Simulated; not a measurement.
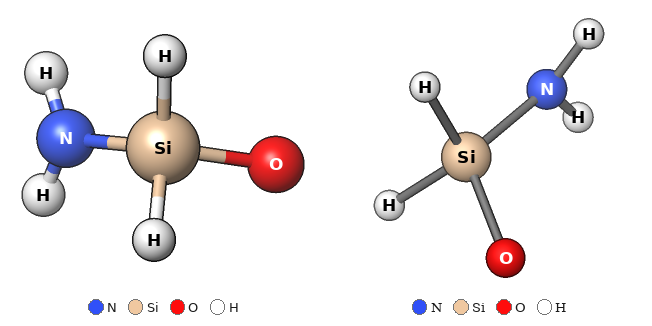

Both panels show the same species.

The species is neutral and a spin doublet.

> Count the atoms of each element.

H₄NOSi, 7 atoms: 4 hydrogen, 1 nitrogen, 1 oxygen and 1 silicon.

> What is its SMILES?

N[SiH2][O]

> Name some functional groups or characteristic bonds that it holds.

Among them: Si–H bond, Si–O bond, Si–N bond.

> How many bonds of each kind are drawn?

2 N–H, 2 Si–H, 1 N–Si, 1 O–Si.

> Does it have rings?

It has no ring.

More results for the same structure follow; atom numbers are the same in all pictures, views and colours differ. Computed geometry: PBE0-D4/def2-TZVP optimisation.

## Shape

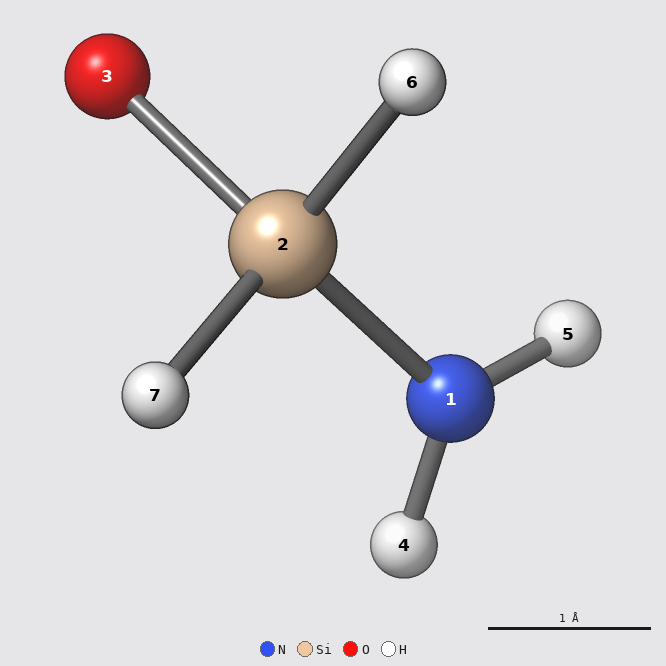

The atoms are numbered.

List the bonds and their lengths.

```csv
bond,length (Å),order
N1–Si2,1.699,single
N1–H4,1.006,single
N1–H5,1.007,single
Si2–O3,1.658,single
Si2–H6,1.490,single
Si2–H7,1.485,single
```

## Vibrations

Harmonic vibrations computed with UKS PBE0-D4/def2-TZVP at a stationary point of the same level.

> List the wavenumbers.

15 modes: 124, 282, 379, 434, 620, 771, 845, 864, 891, 956, 1583, 2187, 2224, 3613, 3708 cm⁻¹.

## Electronic properties

Level of theory: UKS B3LYP-D4/def2-TZVPP.

> Estimate the dipole moment.

2.40 D.

> Give the dispersion correction at this level.

−15.5 kJ/mol.

> Give the ⟨S²⟩ of the determinant at this level.

0.754.

> Estimate the HOMO energy (Kohn–Sham orbital).

−7.74 eV.

## Charges

The questions are on Mulliken charges. Properties computed with UKS ωB97M-V/def2-TZVPP.

> Which atom carries the highest charge (most positive or least negative)?

Si2 (0.48 e).

> And the lowest?

N1 (−0.36 e).

Give the Mulliken charges atom by atom.

```json
{"atom": "N1", "value (e)": "−0.36"}
{"atom": "Si2", "value (e)": "0.48"}
{"atom": "O3", "value (e)": "−0.30"}
{"atom": "H4", "value (e)": "0.12"}
{"atom": "H5", "value (e)": "0.12"}
{"atom": "H6", "value (e)": "−0.03"}
{"atom": "H7", "value (e)": "−0.04"}
```

Mulliken values depend strongly on the basis set and can even reverse the polarity of a bond.

Wall-clock times with 7 atoms in the input: B3LYP-D4/def2-TZVPP single point, 9 s; wB97M-V/def2-TZVPP single point, 25 s; PBE0-D4/def2-TZVP relaxation, 47 s; PBE0-D4/def2-TZVP vibrational analysis, 56 s. They ran on 2 threads (processor not recorded). Launch command: `dft run in.yaml --threads 2 --pin off --events-out ev --progress --plain --max-ram 31744MiB --backend cpu`. The times give a sense of scale, and aren't a controlled comparison. The program was a development build.
